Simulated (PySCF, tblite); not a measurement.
# C₇H₁₄AlF: geometry, infrared bands and NMR shifts

Aim: predict the infrared bands and NMR shifts of C₇H₁₄AlF (`CC[C@@H]1CCC[C@H]1[AlH][F]`).

Computed with tblite 0.8.0 and PySCF 2.14.0, with density-fitted response routines of our own, on a single molecule in the gas phase. Atoms are numbered from 0 throughout.

## Step 1: Starting geometry

23 atoms, charge 0, multiplicity 1; geometry from: force field or distance geometry start.

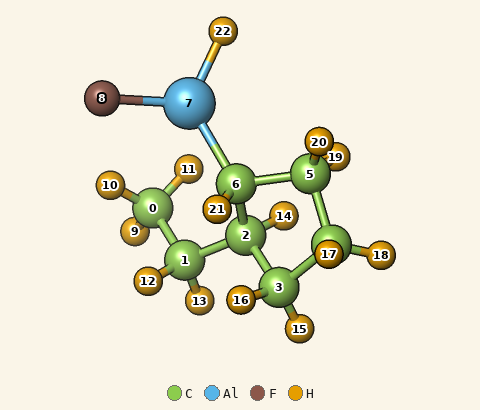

As it starts; carbon green, aluminium blue, fluorine brown, hydrogen amber, atoms numbered.

## Step 2: Geometry optimisation with GFN2-xTB

The job: settings as JSON, then the geometry in Å.

```
{"job": {"kind": "relax", "xc": "GFN2-xTB", "basis": "xTB"}, "charge": 0, "multiplicity": 1}
C      2.417900     0.744600    -0.035000
C      1.519000    -0.180900    -0.843200
C      0.301800    -0.544800    -0.099500
C     -0.624800    -1.483800    -0.899900
C     -1.865200    -1.473200    -0.015300
C     -1.750900    -0.260700     0.876700
C     -0.728200     0.565000     0.070300
Al    -0.124400     2.188200     0.954600
F      0.313700     3.596400    -0.109600
H      3.482100     0.436600    -0.155600
H      2.289700     1.783000    -0.392400
H      2.224100     0.679200     1.068900
H      1.363000     0.218800    -1.839500
H      2.143300    -1.126800    -0.951200
H      0.453200    -0.992400     0.894900
H     -0.190800    -2.478300    -1.030500
H     -0.857600    -0.927900    -1.817900
H     -2.762600    -1.280900    -0.662000
H     -1.968400    -2.414700     0.542900
H     -1.234400    -0.632700     1.814400
H     -2.682900     0.267300     1.066400
H     -1.245500     0.724500    -0.910600
H     -0.477000     2.620500     2.483200
```

On the command line:

```console
> OMP_NUM_THREADS=1 python probes_run.py task.json out
```

One launch serves the whole session: the jobs run in the order shown.

Standard output:

```text
step      E/eV     max force
  0    -761.41469    3.042
  1    -761.86698    1.916
  2    -762.08935    0.771
  3    -762.16990    0.953
  4    -762.28068    0.562
  5    -762.31395    0.457
  6    -762.35399    0.380
  7    -762.37096    0.296
  8    -762.38580    0.330
  9    -762.39663    0.337
 10    -762.40936    0.336
 11    -762.42525    0.323
 12    -762.44111    0.291
 13    -762.45220    0.245
 14    -762.45968    0.184
 15    -762.46627    0.187
 16    -762.47354    0.216
 17    -762.48124    0.197
 18    -762.48814    0.187
 19    -762.49427    0.164
 20    -762.50040    0.162
 21    -762.50674    0.206
 22    -762.51382    0.256
 23    -762.52202    0.226
 24    -762.53069    0.206
 25    -762.53901    0.216
 26    -762.54615    0.242
 27    -762.55246    0.240
 28    -762.55983    0.197
 29    -762.56899    0.233
 30    -762.57796    0.207
 31    -762.58441    0.175
 32    -762.58864    0.132
 33    -762.59280    0.132
 34    -762.59814    0.139
 35    -762.60450    0.191
 36    -762.61079    0.206
 37    -762.61583    0.221
 38    -762.62301    0.205
 39    -762.63184    0.153
 40    -762.63824    0.182
 41    -762.64378    0.184
 42    -762.64925    0.154
 43    -762.65482    0.126
 44    -762.65963    0.125
 45    -762.66181    0.172
 46    -762.66583    0.160
 47    -762.66843    0.107
 48    -762.67267    0.119
 49    -762.67413    0.118
 50    -762.67670    0.098
 51    -762.67821    0.078
 52    -762.68015    0.094
 53    -762.68201    0.094
 54    -762.68381    0.075
 55    -762.68496    0.073
 56    -762.68570    0.058
 57    -762.68632    0.063
 58    -762.68701    0.060
 59    -762.68765    0.045
 60    -762.68813    0.045
 61    -762.68853    0.041
 62    -762.68896    0.052
 63    -762.68949    0.062
 64    -762.69004    0.046
 65    -762.69058    0.060
 66    -762.69119    0.059
 67    -762.69208    0.065
 68    -762.69302    0.079
 69    -762.69385    0.061
 70    -762.69451    0.054
 71    -762.69509    0.052
 72    -762.69565    0.057
 73    -762.69619    0.047
 74    -762.69663    0.038
 75    -762.69699    0.046
 76    -762.69732    0.045
 77    -762.69765    0.041
 78    -762.69796    0.037
 79    -762.69824    0.035
 80    -762.69850    0.035
 81    -762.69876    0.034
 82    -762.69902    0.035
 83    -762.69929    0.038
 84    -762.69960    0.042
 85    -762.69997    0.040
 86    -762.70036    0.042
 87    -762.70074    0.044
 88    -762.70117    0.043
 89    -762.70179    0.060
 90    -762.70260    0.060
 91    -762.70340    0.046
 92    -762.70404    0.046
 93    -762.70450    0.043
 94    -762.70493    0.040
 95    -762.70537    0.045
 96    -762.70573    0.041
 97    -762.70596    0.034
 98    -762.70616    0.029
 99    -762.70639    0.033
100    -762.70664    0.037
101    -762.70689    0.041
102    -762.70717    0.045
103    -762.70758    0.047
104    -762.70810    0.049
105    -762.70871    0.047
106    -762.70929    0.052
107    -762.70982    0.051
108    -762.71039    0.049
109    -762.71110    0.051
110    -762.71190    0.064
111    -762.71259    0.073
112    -762.71336    0.083
113    -762.71428    0.066
114    -762.71622    0.059
115    -762.71692    0.058
116    -762.71779    0.074
117    -762.71835    0.062
118    -762.71904    0.056
119    -762.71983    0.052
120    -762.72042    0.049
121    -762.72076    0.030
122    -762.72095    0.031
123    -762.72111    0.025
124    -762.72123    0.024
125    -762.72131    0.020
126    -762.72138    0.018
127    -762.72144    0.017
128    -762.72148    0.013
129    -762.72150    0.010
```

Along the way: (not every step is listed)

| step | energy from step 0 (eV) | largest force (eV/Å) |
| --- | --- | --- |
| 0 | 0.0000 | 3.0418 |
| 1 | -0.4523 | 1.9161 |
| 2 | -0.6747 | 0.7714 |
| 3 | -0.7552 | 0.9529 |
| 4 | -0.8660 | 0.5622 |
| 5 | -0.8993 | 0.4569 |
| 6 | -0.9393 | 0.3802 |
| 7 | -0.9563 | 0.2963 |
| 8 | -0.9711 | 0.3298 |
| 19 | -1.0796 | 0.1642 |
| 30 | -1.1633 | 0.2074 |
| 41 | -1.2291 | 0.1835 |
| 52 | -1.2655 | 0.0942 |
| 63 | -1.2748 | 0.0617 |
| 74 | -1.2819 | 0.0385 |
| 85 | -1.2853 | 0.0404 |
| 96 | -1.2910 | 0.0405 |
| 107 | -1.2951 | 0.0510 |
| 118 | -1.3043 | 0.0564 |
| 124 | -1.3065 | 0.0237 |
| 125 | -1.3066 | 0.0201 |
| 126 | -1.3067 | 0.0182 |
| 127 | -1.3068 | 0.0173 |
| 128 | -1.3068 | 0.0134 |
| 129 | -1.3068 | 0.0097 |

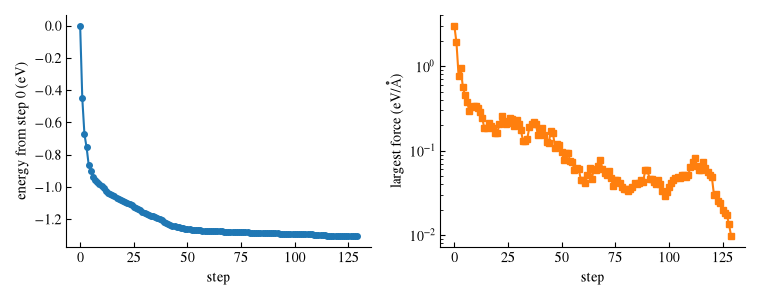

Energy and force, step by step.

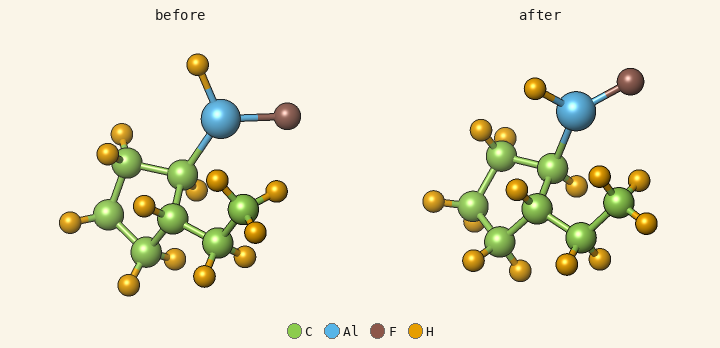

The geometry before (left) and after (right).

Close pairs (by a distance rule), those that changed most:

| bond | before (Å) | after (Å) | change (Å) |
| --- | --- | --- | --- |
| Al7–F8 | 1.819 | 1.651 | -0.168 |
| Al7–H22 | 1.627 | 1.533 | -0.094 |
| C6–Al7 | 1.945 | 1.998 | +0.054 |
| C1–C2 | 1.472 | 1.523 | +0.051 |
| C1–H13 | 1.138 | 1.093 | -0.045 |
| C5–H19 | 1.133 | 1.096 | -0.037 |
| C4–H17 | 1.123 | 1.090 | -0.033 |
| C4–C5 | 1.510 | 1.538 | +0.029 |

The next job starts from the end point, and lists it.

## Step 3: Vibrational analysis with GFN2-xTB

The job: settings as JSON, then the geometry in Å.

```
{"job": {"kind": "ir", "xc": "GFN2-xTB", "basis": "xTB"}, "charge": 0, "multiplicity": 1}
C      2.287464     0.997588    -0.368892
C      1.562268    -0.251987    -0.848238
C      0.291690    -0.506087    -0.047206
C     -0.531781    -1.696079    -0.551015
C     -1.966746    -1.437448    -0.062800
C     -1.962452    -0.011466     0.513847
C     -0.709592     0.669313    -0.060870
Al     0.056095     1.956706     1.261902
F      0.559184     3.522778     1.123141
H      3.276855     1.075468    -0.814984
H      1.725643     1.899529    -0.633614
H      2.404581     0.975387     0.721347
H      1.313418    -0.141127    -1.906163
H      2.223722    -1.117371    -0.754243
H      0.575359    -0.695200     1.000087
H     -0.138310    -2.645069    -0.187559
H     -0.501749    -1.718495    -1.641919
H     -2.671925    -1.513643    -0.890617
H     -2.267344    -2.162635     0.692887
H     -1.875024    -0.056425     1.605895
H     -2.876408     0.532539     0.274491
H     -0.899878     0.940932    -1.108027
H      0.120175     1.409778     2.692630
```

Standard output:

```text
mode    cm-1     km/mol
  1      37.6      0.12
  2      61.7      0.97
  3      87.5      1.08
  4     104.2      6.54
  5     128.0      0.27
  6     168.8      6.56
  7     193.1      6.86
  8     235.8      4.55
  9     275.9      0.33
 10     362.1     13.27
 11     420.8      9.11
 12     428.1    195.03
 13     501.2     28.68
 14     603.8     18.17
 15     630.6    100.05
 16     690.3     41.94
 17     799.9     16.56
 18     800.6    182.79
 19     827.6     36.55
 20     855.2      4.23
 21     928.1     11.89
 22     969.0      1.80
 23     973.6      0.35
 24     990.6      1.98
 25    1035.5      2.98
 26    1042.5      3.84
 27    1069.2      4.96
 28    1088.5      9.33
 29    1103.5      5.25
 30    1133.2      5.70
 31    1145.5      0.56
 32    1189.2      0.50
 33    1209.5      0.82
 34    1218.3      0.19
 35    1230.9      0.41
 36    1257.5      0.57
 37    1273.1      0.85
 38    1304.9      0.43
 39    1313.2      3.43
 40    1320.0      0.11
 41    1331.7      3.67
 42    1354.1      0.79
 43    1388.9      3.34
 44    1448.3      3.45
 45    1477.3      5.00
 46    1478.3      0.34
 47    1488.7      0.11
 48    1492.5      0.75
 49    1509.6      0.10
 50    1826.3    250.78
 51    2843.1     47.89
 52    2878.6     42.17
 53    2903.5     27.86
 54    2911.4     53.17
 55    2932.2     71.75
 56    2962.8     54.00
 57    2969.8      6.73
 58    2977.9     29.92
 59    2984.5     36.35
 60    2992.9     78.39
 61    2997.7     80.41
 62    3006.4     66.71
 63    3024.3     28.41
```

Which atoms move in the most intense modes:

```csv
cm⁻¹,km/mol,atoms
428,195.0,"H22 66 %, Al7 19 %"
631,100.0,H22 72 %
801,182.8,"Al7 37 %, F8 34 %"
1826,250.8,H22 96 %
2932,71.8,"H10 79 %, H11 13 %"
2993,78.4,"H18 37 %, H16 24 %, H17 14 %, H20 10 %"
2998,80.4,"H15 58 %, H17 25 %"
3006,66.7,"H18 47 %, H17 27 %, H15 17 %"
```

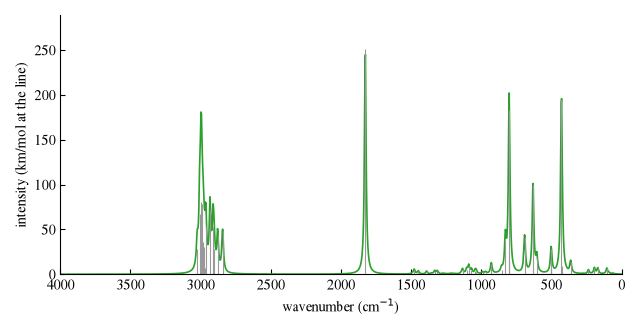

The infrared spectrum from these modes, unscaled. Lines are broadened to a width of 14 cm⁻¹ (Lorentzian).

## Step 4: Shielding tensors: PBE0/pcSseg-1

The job, as its differences from that of step 3:

```diff
@@ -1,2 +1,2 @@
-{"job": {"kind": "ir", "xc": "GFN2-xTB", "basis": "xTB"}, "charge": 0, "multiplicity": 1}
+{"job": {"kind": "nmr", "xc": "PBE0", "basis": "pcSseg-1"}, "charge": 0, "multiplicity": 1}
 C      2.287464     0.997588    -0.368892
```

Method: GIAO PBE0/pcSseg-1 NMR shielding, non-relativistic, gas phase.

Standard output:

```text
coarse grid: 18992 points
cycle   1  E = -616.7439184000  dE =  8.322e-01  |g| = 7.386e-01  |ddm| = 4.235e+00
cycle   2  E = -616.6307957006  dE =  1.131e-01  |g| = 1.127e+00  |ddm| = 1.423e+00
cycle   3  E = -616.8551610076  dE = -2.244e-01  |g| = 9.032e-02  |ddm| = 8.786e-01
cycle   4  E = -616.8565249243  dE = -1.364e-03  |g| = 4.169e-02  |ddm| = 9.772e-02
cycle   5  E = -616.8568889275  dE = -3.640e-04  |g| = 9.218e-03  |ddm| = 4.218e-02
cycle   6  E = -616.8569064462  dE = -1.752e-05  |g| = 3.395e-03  |ddm| = 1.326e-02
cycle   7  E = -616.8569092390  dE = -2.793e-06  |g| = 3.304e-04  |ddm| = 3.129e-03
final grid: 177160 points
cycle   8  E = -616.9180323169  dE = -7.341e-05  |g| = 9.694e-03  |ddm| = 4.808e-02
cycle   9  E = -616.9180167702  dE =  1.555e-05  |g| = 1.246e-02  |ddm| = 2.126e-02
cycle  10  E = -616.9180572390  dE = -4.047e-05  |g| = 1.071e-03  |ddm| = 1.248e-02
cycle  11  E = -616.9180574702  dE = -2.311e-07  |g| = 3.373e-04  |ddm| = 1.246e-03
cycle  12  E = -616.9180574942  dE = -2.408e-08  |g| = 7.020e-05  |ddm| = 3.089e-04
cycle  13  E = -616.9180574949  dE = -7.085e-10  |g| = 3.315e-05  |ddm| = 8.087e-05
cycle  14  E = -616.9180574951  dE = -1.887e-10  |g| = 4.028e-06  |ddm| = 2.440e-05
converged SCF energy = -616.9180574951

GIAO shielding tensors (ppm)
atom      isotropic    diamagn.    paramagn.     s11        s22        s33       span
  0 C      167.115     252.636     -85.520    149.690    164.074    187.582     37.892
  1 C      156.327     246.609     -90.282    140.423    155.407    173.151     32.728
  2 C      137.333     251.596    -114.263    100.419    141.183    170.395     69.976
  3 C      151.096     246.818     -95.722    121.210    154.265    177.812     56.602
  4 C      158.554     248.089     -89.535    123.628    174.214    177.821     54.193
  5 C      158.705     247.952     -89.247    128.522    172.531    175.063     46.541
  6 C      153.549     253.743    -100.194    145.416    150.264    164.967     19.552
  7 Al     391.376     794.947    -403.570    343.015    349.849    481.265    138.250
  8 F      316.561     468.609    -152.048    229.197    333.942    386.545    157.347
  9 H       29.883      28.055       1.829     24.630     26.907     38.113     13.483
 10 H       29.946      31.618      -1.672     25.424     30.008     34.408      8.985
 11 H       31.174      31.549      -0.375     27.738     29.856     35.929      8.191
 12 H       30.715      32.099      -1.384     26.261     29.976     35.908      9.647
 13 H       29.901      31.229      -1.328     24.062     29.199     36.441     12.379
 14 H       30.295      35.150      -4.855     27.556     29.508     33.822      6.265
 15 H       29.794      30.886      -1.092     24.756     27.954     36.673     11.918
 16 H       30.630      31.852      -1.222     25.183     30.112     36.596     11.413
 17 H       29.901      29.662       0.239     24.446     27.769     37.488     13.042
 18 H       29.878      29.526       0.352     24.379     27.612     37.643     13.264
 19 H       30.189      31.588      -1.399     24.386     29.360     36.821     12.435
 20 H       29.947      30.164      -0.217     24.171     27.813     37.857     13.686
 21 H       31.456      34.151      -2.695     27.533     30.200     36.635      9.103
 22 H       27.481      30.282      -2.801     23.549     25.477     33.417      9.868
```

It took 97 s on 1 thread of Arm Neoverse N1, shared host; peak memory 1.1 GiB.

Shifts follow as δ = σ(reference) − σ, with reference shieldings (ppm) from runs at the same level and on the same kind of geometry: 1H TMS 31.72, 13C TMS 186.9, 19F CFCl3 170.9, 27Al AlH4- 490.0. The references are single molecules in the gas phase, so shifts against H2O, NH3, PH3, H3PO4 or CFCl3 are not on the usual liquid scales and can be off by tens of ppm. Shifts against hydride references such as AlH4− lie on their own scale. Atoms listed in one row are averaged.

```
       atoms                              environment  σ (ppm)  δ (ppm)
          C2                         sp3 CH in a ring    137.3     49.6
          C3                        sp3 CH2 in a ring    151.1     35.8
          C6                      sp3 CH bonded to Al    153.5     33.4
          C1                                  sp3 CH2    156.3     30.6
          C4                        sp3 CH2 in a ring    158.6     28.4
          C5                        sp3 CH2 in a ring    158.7     28.2
          C0                            methyl carbon    167.1     19.8
         H22  hydrogen on an aluminium bonded to C, F    27.48     4.24
         H15         hydrogen on an sp3 CH2 in a ring    29.79     1.92
         H18         hydrogen on an sp3 CH2 in a ring    29.88     1.84
         H13                   hydrogen on an sp3 CH2    29.90     1.82
         H17         hydrogen on an sp3 CH2 in a ring    29.90     1.82
         H20         hydrogen on an sp3 CH2 in a ring    29.95     1.77
         H19         hydrogen on an sp3 CH2 in a ring    30.19     1.53
         H14          hydrogen on an sp3 CH in a ring    30.30     1.42
H9, H10, H11              hydrogen on a methyl carbon    30.33     1.38
         H16         hydrogen on an sp3 CH2 in a ring    30.63     1.09
         H12                   hydrogen on an sp3 CH2    30.71     1.00
         H21       hydrogen on an sp3 CH bonded to Al    31.46     0.26
         Al7              aluminium bonded to C, F, H    391.4     98.6
          F8                    fluorine bonded to Al    316.6   -145.6
```

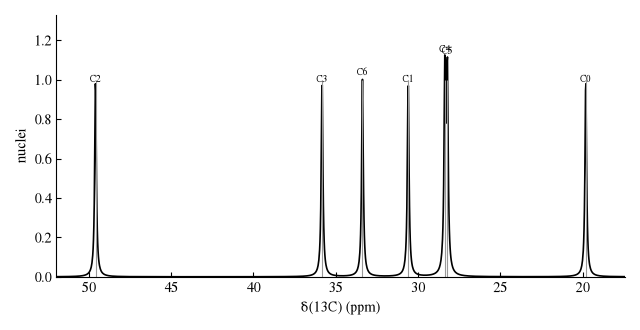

13C lines at the computed shifts, without couplings. Lines are broadened to a width of 0.12 ppm (Lorentzian).

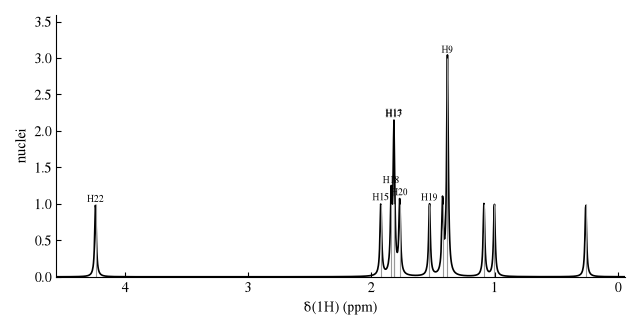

1H lines at the computed shifts, without couplings. Lines are broadened to a width of 0.02 ppm (Lorentzian).

Charges from the same density, by scheme (e):

```csv
atoms,Mulliken,IAO,Hirshfeld,ESP fit
C0,-0.36,-0.41,-0.10,0.02
C1,-0.14,-0.25,-0.07,-0.27
C2,-0.39,-0.09,-0.03,0.43
C3,-0.12,-0.26,-0.07,-0.05
C4,-0.20,-0.27,-0.07,-0.11
C5,-0.17,-0.25,-0.07,0.12
C6,-0.55,-0.47,-0.17,-0.51
Al7,1.04,1.06,0.56,0.96
F8,-0.51,-0.57,-0.31,-0.47
```

ESP fit charges:

C0 0.02; C1 -0.27; C2 0.43; C3 -0.05; C4 -0.11; C5 0.12; C6 -0.51; Al7 0.96; F8 -0.47; H9 0.06; H10 -0.01; H11 -0.01; H12 0.07; H13 0.04; H14 -0.08; H15 -0.01; H16 0.01; H17 0.04; H18 0.03; H19 -0.04; H20 -0.01; H21 0.08; H22 -0.29

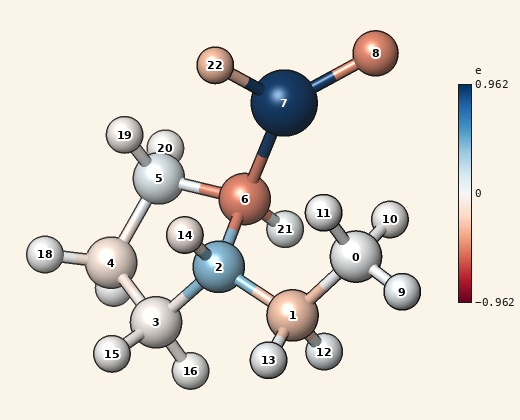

ESP fit charges, as colours on the atoms.

Mayer bond orders: C0–C1 1.05, C1–C2 1.02, C2–C3 1.02, C3–C4 1.04, C4–C5 1.04, C5–C6 1.02, C6–Al7 0.79, Al7–F8 0.86, C6–C2 0.94.

Ring of atoms C2, C3, C4, C5, C6: NICS(0) -6.1, NICS(1) -4.7, NICS(1)zz -4.3 ppm (means of both faces).

## Step 5: What came out

| quantity | value |
| --- | --- |
| strongest single infrared mode (GFN2-xTB) | 1826 cm⁻¹, 251 km/mol |
| zero-point energy (GFN2-xTB) | 120.4 kcal/mol |
| 13C shifts against TMS (PBE0/pcSseg-1) | 49.6, 35.8, 33.4, 30.6, 28.4, 28.2, 19.8 ppm |
| 1H shifts against TMS (PBE0/pcSseg-1, means over atoms taken as alike) | 4.24, 1.92, 1.84, 1.82, 1.82, 1.77, 1.53, 1.42, 1.38, 1.09, 1.00, 0.26 ppm |
| 27Al shifts against AlH4- (PBE0/pcSseg-1) | 98.6 ppm |
| 19F shifts against CFCl3 (PBE0/pcSseg-1) | -145.6 ppm |

What this shows: Relaxing lowered the energy by 1.307 eV in 129 steps; the close pair that moved most is Al7–F8, from 1.819 to 1.651 Å. All 63 modes are real, so the xTB geometry is a minimum. The strongest single mode, at 1826 cm⁻¹, moves mainly H22. Unscaled tight-binding wavenumbers are off by several per cent, some by more. Its intensities can rank the bands wrongly. At PBE0/pcSseg-1: Shielding is most anisotropic at F8 (span 157 ppm, paramagnetic term -152 ppm).
